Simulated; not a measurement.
**Si2H6O3F: molecular dynamics (part 1 of 5)**

System: Si2H6O3F, multiplicity 2.
Method: UHF/def2-SVP.

It belongs to a series of runs on one base structure; here: dynamics from the highest image of the converged band. Figures and captions count atoms from 1; the log counts them from 0 in places.

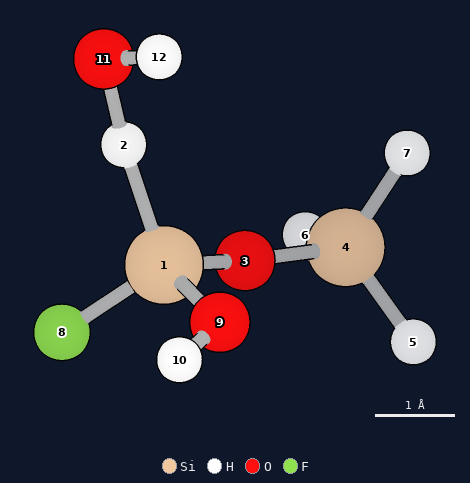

Figure 1. The input geometry (ball-and-stick view, seen at a tilt; atoms are numbered from 1 in the order of the input).

The input
```yaml
crystal:
  periodic: [false, false, false]
  atoms:
    - { symbol: Si, position_ang: [-0.110998, -0.253324, 0.179335] }
    - { symbol: H, position_ang: [0.078537, 0.139324, 1.784707] }
    - { symbol: O, position_ang: [1.284231, -0.70182, -0.476299] }
    - { symbol: Si, position_ang: [2.664739, -1.455531, -0.975216] }
    - { symbol: H, position_ang: [2.355922, -2.346823, -2.110866] }
    - { symbol: H, position_ang: [3.644315, -0.433395, -1.39002] }
    - { symbol: H, position_ang: [3.215581, -2.249688, 0.142764] }
    - { symbol: F, position_ang: [-0.676235, 1.040646, -0.576798] }
    - { symbol: O, position_ang: [-1.206322, -1.451092, 0.024756] }
    - { symbol: H, position_ang: [-2.130312, -1.262187, -0.03195] }
    - { symbol: O, position_ang: [0.075479, 0.228683, 3.016153] }
    - { symbol: H, position_ang: [-0.159937, -0.668196, 3.233935] }
magnetization:
  spin_polarized: true
  initial_magnetization: 1
basis:
  gaussian: { orbitals: def2-SVP }
hamiltonian:
  xc: hf
md:
  timestep: 0.5
  n_steps: 200
  ensemble: nve
  temperature: 300.0
  initial_velocities: maxwell_boltzmann
  seed: 2056
```

Hardware: 4 threads of Arm Neoverse V1, 24 GiB of memory available, shared host.

Launch command:
```bash
dft run input.yaml --threads 4 --pin off --max-ram 5120MiB --backend cpu --events-out ev --progress --plain --runs-dir out
```

Output
```
Engine: dft, aarch64-unknown-linux-gnu
Functional definition: HF
  exchange = exact_x
  correlation = 0
1227 factors; integrals over basis functions are off by at most 5.1e-4 eV
mean field evaluation 1: about -24621.2626 eV, gradient 3.9e1 eV
mean field evaluation 2: about -24621.2635 eV, gradient 3.9e1 eV
mean field evaluation 4: about -24627.4785 eV, gradient 3.3e0 eV
mean field evaluation 8: about -24627.7004 eV, gradient 2.4e-1 eV
mean field evaluation 16: about -24625.9643 eV, gradient 1.2e0 eV
mean field -24627.70245634 eV, -905.0513720141 hartree, gradient 2.6e-5 eV, S^2 0.786094; 0 other end points of the search recorded, 0 dependent functions left out
the calculation of the forces begins
reference -24627.70245634 eV, -905.0513720141 hartree; 34, 33 occupied and 88, 89 virtual orbitals, 1227 factors
md step     0: t =     0.00 fs  T =   300.0 K  F+E_penalty+E_count = -24627.70245634 eV  E_kin = 0.387780 eV  conserved = -24627.31467634 eV  (58 SCF iters)
these checks for a lower state are left out or cut short: starts, cluster_reference, orbital_swaps, neighbouring_geometries, increment
1227 factors; integrals over basis functions are off by at most 5.2e-4 eV
mean field -24627.70170443 eV, -905.0513443821 hartree, gradient 2.5e-5 eV, S^2 0.786128; 0 other end points of the search recorded, 0 dependent functions left out
the calculation of the forces begins
reference -24627.70170443 eV, -905.0513443821 hartree; 34, 33 occupied and 88, 89 virtual orbitals, 1227 factors
md step     1: t =     0.50 fs  T =   299.5 K  F+E_penalty+E_count = -24627.70170443 eV  E_kin = 0.387100 eV  conserved = -24627.31460483 eV  (36 SCF iters)
[... from here on the SCF iterations and repeated set-up lines of each step are left out, up to the last step ...]
md step     2: t =     1.00 fs  T =   299.0 K  F+E_penalty+E_count = -24627.70095625 eV  E_kin = 0.386542 eV  conserved = -24627.31441379 eV  (34 SCF iters)
md step     3: t =     1.50 fs  T =   301.1 K  F+E_penalty+E_count = -24627.70326144 eV  E_kin = 0.389175 eV  conserved = -24627.31408677 eV  (34 SCF iters)
md step     4: t =     2.00 fs  T =   309.7 K  F+E_penalty+E_count = -24627.71391190 eV  E_kin = 0.400291 eV  conserved = -24627.31362049 eV  (34 SCF iters)
md step     5: t =     2.50 fs  T =   330.7 K  F+E_penalty+E_count = -24627.74055163 eV  E_kin = 0.427468 eV  conserved = -24627.31308362 eV  (31 SCF iters)
md step     6: t =     3.00 fs  T =   371.0 K  F+E_penalty+E_count = -24627.79224994 eV  E_kin = 0.479494 eV  conserved = -24627.31275558 eV  (38 SCF iters)
md step     7: t =     3.50 fs  T =   434.9 K  F+E_penalty+E_count = -24627.87550212 eV  E_kin = 0.562179 eV  conserved = -24627.31332319 eV  (35 SCF iters)
md step     8: t =     4.00 fs  T =   517.2 K  F+E_penalty+E_count = -24627.98447162 eV  E_kin = 0.668583 eV  conserved = -24627.31588862 eV  (35 SCF iters)
md step     9: t =     4.50 fs  T =   591.6 K  F+E_penalty+E_count = -24628.08590438 eV  E_kin = 0.764645 eV  conserved = -24627.32125981 eV  (35 SCF iters)
md step    10: t =     5.00 fs  T =   605.5 K  F+E_penalty+E_count = -24628.11048290 eV  E_kin = 0.782642 eV  conserved = -24627.32784072 eV  (34 SCF iters)
md step    11: t =     5.50 fs  T =   506.1 K  F+E_penalty+E_count = -24627.98294685 eV  E_kin = 0.654229 eV  conserved = -24627.32871773 eV  (27 SCF iters)
md step    12: t =     6.00 fs  T =   315.8 K  F+E_penalty+E_count = -24627.72439853 eV  E_kin = 0.408220 eV  conserved = -24627.31617823 eV  (27 SCF iters)
md step    13: t =     6.50 fs  T =   182.4 K  F+E_penalty+E_count = -24627.53777561 eV  E_kin = 0.235817 eV  conserved = -24627.30195907 eV  (26 SCF iters)
md step    14: t =     7.00 fs  T =   242.2 K  F+E_penalty+E_count = -24627.62215908 eV  E_kin = 0.313046 eV  conserved = -24627.30911326 eV  (26 SCF iters)
md step    15: t =     7.50 fs  T =   428.3 K  F+E_penalty+E_count = -24627.87914932 eV  E_kin = 0.553626 eV  conserved = -24627.32552368 eV  (27 SCF iters)
md step    16: t =     8.00 fs  T =   567.6 K  F+E_penalty+E_count = -24628.06361795 eV  E_kin = 0.733722 eV  conserved = -24627.32989623 eV  (27 SCF iters)
md step    17: t =     8.50 fs  T =   583.8 K  F+E_penalty+E_count = -24628.07931941 eV  E_kin = 0.754632 eV  conserved = -24627.32468787 eV  (35 SCF iters)
md step    18: t =     9.00 fs  T =   509.4 K  F+E_penalty+E_count = -24627.97699239 eV  E_kin = 0.658457 eV  conserved = -24627.31853568 eV  (35 SCF iters)
md step    19: t =     9.50 fs  T =   403.5 K  F+E_penalty+E_count = -24627.83641457 eV  E_kin = 0.521596 eV  conserved = -24627.31481851 eV  (35 SCF iters)
md step    20: t =    10.00 fs  T =   306.5 K  F+E_penalty+E_count = -24627.70947826 eV  E_kin = 0.396146 eV  conserved = -24627.31333187 eV  (31 SCF iters)
md step    21: t =    10.50 fs  T =   235.8 K  F+E_penalty+E_count = -24627.61779410 eV  E_kin = 0.304776 eV  conserved = -24627.31301834 eV  (29 SCF iters)
md step    22: t =    11.00 fs  T =   195.9 K  F+E_penalty+E_count = -24627.56622131 eV  E_kin = 0.253164 eV  conserved = -24627.31305687 eV  (31 SCF iters)
md step    23: t =    11.50 fs  T =   186.8 K  F+E_penalty+E_count = -24627.55442506 eV  E_kin = 0.241394 eV  conserved = -24627.31303083 eV  (29 SCF iters)
md step    24: t =    12.00 fs  T =   209.0 K  F+E_penalty+E_count = -24627.58297081 eV  E_kin = 0.270147 eV  conserved = -24627.31282421 eV  (29 SCF iters)
md step    25: t =    12.50 fs  T =   264.9 K  F+E_penalty+E_count = -24627.65504419 eV  E_kin = 0.342473 eV  conserved = -24627.31257095 eV  (30 SCF iters)
md step    26: t =    13.00 fs  T =   357.2 K  F+E_penalty+E_count = -24627.77445376 eV  E_kin = 0.461719 eV  conserved = -24627.31273492 eV  (29 SCF iters)
md step    27: t =    13.50 fs  T =   483.2 K  F+E_penalty+E_count = -24627.93882361 eV  E_kin = 0.624593 eV  conserved = -24627.31423034 eV  (28 SCF iters)
md step    28: t =    14.00 fs  T =   625.4 K  F+E_penalty+E_count = -24628.12660898 eV  E_kin = 0.808346 eV  conserved = -24627.31826343 eV  (28 SCF iters)
md step    29: t =    14.50 fs  T =   739.5 K  F+E_penalty+E_count = -24628.28117496 eV  E_kin = 0.955860 eV  conserved = -24627.32531545 eV  (35 SCF iters)
md step    30: t =    15.00 fs  T =   755.7 K  F+E_penalty+E_count = -24628.30920149 eV  E_kin = 0.976879 eV  conserved = -24627.33232287 eV  (33 SCF iters)
md step    31: t =    15.50 fs  T =   623.4 K  F+E_penalty+E_count = -24628.13541383 eV  E_kin = 0.805787 eV  conserved = -24627.32962731 eV  (27 SCF iters)
md step    32: t =    16.00 fs  T =   409.0 K  F+E_penalty+E_count = -24627.83988843 eV  E_kin = 0.528721 eV  conserved = -24627.31116791 eV  (26 SCF iters)
md step    33: t =    16.50 fs  T =   313.5 K  F+E_penalty+E_count = -24627.70478969 eV  E_kin = 0.405232 eV  conserved = -24627.29955768 eV  (26 SCF iters)
md step    34: t =    17.00 fs  T =   444.8 K  F+E_penalty+E_count = -24627.88979641 eV  E_kin = 0.574978 eV  conserved = -24627.31481849 eV  (26 SCF iters)
md step    35: t =    17.50 fs  T =   659.4 K  F+E_penalty+E_count = -24628.18340555 eV  E_kin = 0.852365 eV  conserved = -24627.33104025 eV  (27 SCF iters)
md step    36: t =    18.00 fs  T =   771.2 K  F+E_penalty+E_count = -24628.32827190 eV  E_kin = 0.996890 eV  conserved = -24627.33138141 eV  (36 SCF iters)
md step    37: t =    18.50 fs  T =   739.4 K  F+E_penalty+E_count = -24628.28003979 eV  E_kin = 0.955756 eV  conserved = -24627.32428370 eV  (27 SCF iters)
md step    38: t =    19.00 fs  T =   621.3 K  F+E_penalty+E_count = -24628.12105997 eV  E_kin = 0.803114 eV  conserved = -24627.31794594 eV  (28 SCF iters)
md step    39: t =    19.50 fs  T =   483.2 K  F+E_penalty+E_count = -24627.93883322 eV  E_kin = 0.624525 eV  conserved = -24627.31430804 eV  (30 SCF iters)
md step    40: t =    20.00 fs  T =   367.3 K  F+E_penalty+E_count = -24627.78745408 eV  E_kin = 0.474791 eV  conserved = -24627.31266311 eV  (29 SCF iters)
md step    41: t =    20.50 fs  T =   294.7 K  F+E_penalty+E_count = -24627.69292673 eV  E_kin = 0.380926 eV  conserved = -24627.31200057 eV  (30 SCF iters)
md step    42: t =    21.00 fs  T =   274.4 K  F+E_penalty+E_count = -24627.66635297 eV  E_kin = 0.354630 eV  conserved = -24627.31172261 eV  (30 SCF iters)
md step    43: t =    21.50 fs  T =   309.8 K  F+E_penalty+E_count = -24627.71224879 eV  E_kin = 0.400464 eV  conserved = -24627.31178491 eV  (31 SCF iters)
md step    44: t =    22.00 fs  T =   399.5 K  F+E_penalty+E_count = -24627.82910461 eV  E_kin = 0.516402 eV  conserved = -24627.31270255 eV  (30 SCF iters)
md step    45: t =    22.50 fs  T =   531.2 K  F+E_penalty+E_count = -24628.00206054 eV  E_kin = 0.686617 eV  conserved = -24627.31544400 eV  (29 SCF iters)
md step    46: t =    23.00 fs  T =   672.0 K  F+E_penalty+E_count = -24628.18960421 eV  E_kin = 0.868595 eV  conserved = -24627.32100879 eV  (28 SCF iters)
md step    47: t =    23.50 fs  T =   760.5 K  F+E_penalty+E_count = -24628.31202233 eV  E_kin = 0.983069 eV  conserved = -24627.32895300 eV  (27 SCF iters)
md step    48: t =    24.00 fs  T =   721.5 K  F+E_penalty+E_count = -24628.26638769 eV  E_kin = 0.932607 eV  conserved = -24627.33378070 eV  (27 SCF iters)
md step    49: t =    24.50 fs  T =   536.0 K  F+E_penalty+E_count = -24628.01698324 eV  E_kin = 0.692877 eV  conserved = -24627.32410578 eV  (27 SCF iters)
md step    50: t =    25.00 fs  T =   340.1 K  F+E_penalty+E_count = -24627.74229511 eV  E_kin = 0.439572 eV  conserved = -24627.30272346 eV  (26 SCF iters)
md step    51: t =    25.50 fs  T =   346.4 K  F+E_penalty+E_count = -24627.74976915 eV  E_kin = 0.447818 eV  conserved = -24627.30195147 eV  (26 SCF iters)
md step    52: t =    26.00 fs  T =   561.9 K  F+E_penalty+E_count = -24628.04957516 eV  E_kin = 0.726254 eV  conserved = -24627.32332103 eV  (26 SCF iters)
md step    53: t =    26.50 fs  T =   775.3 K  F+E_penalty+E_count = -24628.33628401 eV  E_kin = 1.002169 eV  conserved = -24627.33411478 eV  (27 SCF iters)
md step    54: t =    27.00 fs  T =   841.0 K  F+E_penalty+E_count = -24628.41694106 eV  E_kin = 1.087050 eV  conserved = -24627.32989104 eV  (27 SCF iters)
md step    55: t =    27.50 fs  T =   770.9 K  F+E_penalty+E_count = -24628.31843599 eV  E_kin = 0.996417 eV  conserved = -24627.32201871 eV  (28 SCF iters)
md step    56: t =    28.00 fs  T =   639.9 K  F+E_penalty+E_count = -24628.14337920 eV  E_kin = 0.827142 eV  conserved = -24627.31623715 eV  (29 SCF iters)
md step    57: t =    28.50 fs  T =   513.1 K  F+E_penalty+E_count = -24627.97630500 eV  E_kin = 0.663264 eV  conserved = -24627.31304121 eV  (31 SCF iters)
md step    58: t =    29.00 fs  T =   429.8 K  F+E_penalty+E_count = -24627.86705192 eV  E_kin = 0.555515 eV  conserved = -24627.31153674 eV  (31 SCF iters)
md step    59: t =    29.50 fs  T =   409.3 K  F+E_penalty+E_count = -24627.84014145 eV  E_kin = 0.529114 eV  conserved = -24627.31102778 eV  (30 SCF iters)
md step    60: t =    30.00 fs  T =   458.4 K  F+E_penalty+E_count = -24627.90390542 eV  E_kin = 0.592532 eV  conserved = -24627.31137301 eV  (31 SCF iters)
md step    61: t =    30.50 fs  T =   572.0 K  F+E_penalty+E_count = -24628.05234180 eV  E_kin = 0.739345 eV  conserved = -24627.31299683 eV  (30 SCF iters)
md step    62: t =    31.00 fs  T =   729.1 K  F+E_penalty+E_count = -24628.25916797 eV  E_kin = 0.942416 eV  conserved = -24627.31675148 eV  (39 SCF iters)
md step    63: t =    31.50 fs  T =   884.4 K  F+E_penalty+E_count = -24628.46661671 eV  E_kin = 1.143217 eV  conserved = -24627.32339990 eV  (29 SCF iters)
md step    64: t =    32.00 fs  T =   964.8 K  F+E_penalty+E_count = -24628.57878327 eV  E_kin = 1.247115 eV  conserved = -24627.33166875 eV  (28 SCF iters)
md step    65: t =    32.50 fs  T =   894.9 K  F+E_penalty+E_count = -24628.49092468 eV  E_kin = 1.156736 eV  conserved = -24627.33418824 eV  (27 SCF iters)
md step    66: t =    33.00 fs  T =   684.5 K  F+E_penalty+E_count = -24628.20459714 eV  E_kin = 0.884747 eV  conserved = -24627.31984976 eV  (27 SCF iters)
md step    67: t =    33.50 fs  T =   509.6 K  F+E_penalty+E_count = -24627.95834358 eV  E_kin = 0.658660 eV  conserved = -24627.29968373 eV  (26 SCF iters)
md step    68: t =    34.00 fs  T =   563.3 K  F+E_penalty+E_count = -24628.03454601 eV  E_kin = 0.728103 eV  conserved = -24627.30644321 eV  (25 SCF iters)
md step    69: t =    34.50 fs  T =   784.5 K  F+E_penalty+E_count = -24628.34194734 eV  E_kin = 1.014087 eV  conserved = -24627.32786033 eV  (38 SCF iters)
md step    70: t =    35.00 fs  T =   952.3 K  F+E_penalty+E_count = -24628.56527101 eV  E_kin = 1.230938 eV  conserved = -24627.33433289 eV  (39 SCF iters)
md step    71: t =    35.50 fs  T =   960.5 K  F+E_penalty+E_count = -24628.56986299 eV  E_kin = 1.241502 eV  conserved = -24627.32836111 eV  (38 SCF iters)
md step    72: t =    36.00 fs  T =   845.6 K  F+E_penalty+E_count = -24628.41372523 eV  E_kin = 1.092984 eV  conserved = -24627.32074171 eV  (41 SCF iters)
md step    73: t =    36.50 fs  T =   684.6 K  F+E_penalty+E_count = -24628.20038406 eV  E_kin = 0.884908 eV  conserved = -24627.31547632 eV  (43 SCF iters)
md step    74: t =    37.00 fs  T =   538.5 K  F+E_penalty+E_count = -24628.00861173 eV  E_kin = 0.696098 eV  conserved = -24627.31251410 eV  (46 SCF iters)
md step    75: t =    37.50 fs  T =   444.2 K  F+E_penalty+E_count = -24627.88522424 eV  E_kin = 0.574152 eV  conserved = -24627.31107251 eV  (49 SCF iters)
md step    76: t =    38.00 fs  T =   420.1 K  F+E_penalty+E_count = -24627.85370495 eV  E_kin = 0.543009 eV  conserved = -24627.31069642 eV  (48 SCF iters)
md step    77: t =    38.50 fs  T =   470.9 K  F+E_penalty+E_count = -24627.92010695 eV  E_kin = 0.608713 eV  conserved = -24627.31139386 eV  (48 SCF iters)
md step    78: t =    39.00 fs  T =   587.3 K  F+E_penalty+E_count = -24628.07278210 eV  E_kin = 0.759177 eV  conserved = -24627.31360496 eV  (44 SCF iters)
md step    79: t =    39.50 fs  T =   741.3 K  F+E_penalty+E_count = -24628.27631163 eV  E_kin = 0.958240 eV  conserved = -24627.31807129 eV  (42 SCF iters)
md step    80: t =    40.00 fs  T =   879.9 K  F+E_penalty+E_count = -24628.46251443 eV  E_kin = 1.137373 eV  conserved = -24627.32514157 eV  (40 SCF iters)
md step    81: t =    40.50 fs  T =   927.4 K  F+E_penalty+E_count = -24628.53113552 eV  E_kin = 1.198751 eV  conserved = -24627.33238481 eV  (40 SCF iters)
md step    82: t =    41.00 fs  T =   823.9 K  F+E_penalty+E_count = -24628.39618148 eV  E_kin = 1.065029 eV  conserved = -24627.33115241 eV  (37 SCF iters)
md step    83: t =    41.50 fs  T =   618.1 K  F+E_penalty+E_count = -24628.11265898 eV  E_kin = 0.798970 eV  conserved = -24627.31368915 eV  (37 SCF iters)
md step    84: t =    42.00 fs  T =   504.5 K  F+E_penalty+E_count = -24627.95097011 eV  E_kin = 0.652147 eV  conserved = -24627.29882268 eV  (25 SCF iters)
md step    85: t =    42.50 fs  T =   621.7 K  F+E_penalty+E_count = -24628.11515309 eV  E_kin = 0.803559 eV  conserved = -24627.31159383 eV  (25 SCF iters)
md step    86: t =    43.00 fs  T =   851.6 K  F+E_penalty+E_count = -24628.43089197 eV  E_kin = 1.100724 eV  conserved = -24627.33016818 eV  (25 SCF iters)
md step    87: t =    43.50 fs  T =   992.5 K  F+E_penalty+E_count = -24628.61581396 eV  E_kin = 1.282842 eV  conserved = -24627.33297183 eV  (25 SCF iters)
md step    88: t =    44.00 fs  T =   979.1 K  F+E_penalty+E_count = -24628.59197645 eV  E_kin = 1.265588 eV  conserved = -24627.32638860 eV  (27 SCF iters)
md step    89: t =    44.50 fs  T =   862.1 K  F+E_penalty+E_count = -24628.43376225 eV  E_kin = 1.114353 eV  conserved = -24627.31940938 eV  (27 SCF iters)
md step    90: t =    45.00 fs  T =   715.0 K  F+E_penalty+E_count = -24628.23894239 eV  E_kin = 0.924200 eV  conserved = -24627.31474261 eV  (29 SCF iters)
md step    91: t =    45.50 fs  T =   592.8 K  F+E_penalty+E_count = -24628.07836522 eV  E_kin = 0.766235 eV  conserved = -24627.31213066 eV  (28 SCF iters)
md step    92: t =    46.00 fs  T =   528.1 K  F+E_penalty+E_count = -24627.99358687 eV  E_kin = 0.682664 eV  conserved = -24627.31092270 eV  (28 SCF iters)
md step    93: t =    46.50 fs  T =   536.5 K  F+E_penalty+E_count = -24628.00426774 eV  E_kin = 0.693462 eV  conserved = -24627.31080560 eV  (30 SCF iters)
md step    94: t =    47.00 fs  T =   619.1 K  F+E_penalty+E_count = -24628.11215459 eV  E_kin = 0.800265 eV  conserved = -24627.31188918 eV  (30 SCF iters)
md step    95: t =    47.50 fs  T =   761.8 K  F+E_penalty+E_count = -24628.29937473 eV  E_kin = 0.984683 eV  conserved = -24627.31469136 eV  (28 SCF iters)
md step    96: t =    48.00 fs  T =   929.5 K  F+E_penalty+E_count = -24628.52141916 eV  E_kin = 1.201458 eV  conserved = -24627.31996104 eV  (28 SCF iters)
md step    97: t =    48.50 fs  T =  1060.7 K  F+E_penalty+E_count = -24628.69876612 eV  E_kin = 1.371096 eV  conserved = -24627.32767025 eV  (27 SCF iters)
md step    98: t =    49.00 fs  T =  1075.8 K  F+E_penalty+E_count = -24628.72458893 eV  E_kin = 1.390571 eV  conserved = -24627.33401789 eV  (25 SCF iters)
md step    99: t =    49.50 fs  T =   930.2 K  F+E_penalty+E_count = -24628.53124822 eV  E_kin = 1.202384 eV  conserved = -24627.32886465 eV  (25 SCF iters)
md step   100: t =    50.00 fs  T =   713.0 K  F+E_penalty+E_count = -24628.23031652 eV  E_kin = 0.921616 eV  conserved = -24627.30870017 eV  (25 SCF iters)
md step   101: t =    50.50 fs  T =   634.7 K  F+E_penalty+E_count = -24628.12017184 eV  E_kin = 0.820419 eV  conserved = -24627.29975273 eV  (25 SCF iters)
md step   102: t =    51.00 fs  T =   778.1 K  F+E_penalty+E_count = -24628.32286779 eV  E_kin = 1.005713 eV  conserved = -24627.31715490 eV  (26 SCF iters)
md step   103: t =    51.50 fs  T =   979.0 K  F+E_penalty+E_count = -24628.59764233 eV  E_kin = 1.265491 eV  conserved = -24627.33215145 eV  (25 SCF iters)
md step   104: t =    52.00 fs  T =  1061.5 K  F+E_penalty+E_count = -24628.70364044 eV  E_kin = 1.372121 eV  conserved = -24627.33151981 eV  (25 SCF iters)
md step   105: t =    52.50 fs  T =   998.2 K  F+E_penalty+E_count = -24628.61469913 eV  E_kin = 1.290244 eV  conserved = -24627.32445558 eV  (26 SCF iters)
md step   106: t =    53.00 fs  T =   850.7 K  F+E_penalty+E_count = -24628.41774244 eV  E_kin = 1.099632 eV  conserved = -24627.31811043 eV  (40 SCF iters)
md step   107: t =    53.50 fs  T =   688.5 K  F+E_penalty+E_count = -24628.20389241 eV  E_kin = 0.889895 eV  conserved = -24627.31399758 eV  (28 SCF iters)
md step   108: t =    54.00 fs  T =   560.7 K  F+E_penalty+E_count = -24628.03639846 eV  E_kin = 0.724723 eV  conserved = -24627.31167569 eV  (29 SCF iters)
md step   109: t =    54.50 fs  T =   496.5 K  F+E_penalty+E_count = -24627.95239082 eV  E_kin = 0.641723 eV  conserved = -24627.31066831 eV  (30 SCF iters)
md step   110: t =    55.00 fs  T =   508.9 K  F+E_penalty+E_count = -24627.96857555 eV  E_kin = 0.657812 eV  conserved = -24627.31076337 eV  (42 SCF iters)
md step   111: t =    55.50 fs  T =   596.5 K  F+E_penalty+E_count = -24628.08318815 eV  E_kin = 0.770981 eV  conserved = -24627.31220669 eV  (29 SCF iters)
md step   112: t =    56.00 fs  T =   740.5 K  F+E_penalty+E_count = -24628.27266999 eV  E_kin = 0.957111 eV  conserved = -24627.31555880 eV  (40 SCF iters)
```

Run time: the run behind this (12 atoms in its input) took 4.7 min of wall time on 4 threads of Arm Neoverse V1. The machine was shared, and the program was a development build.
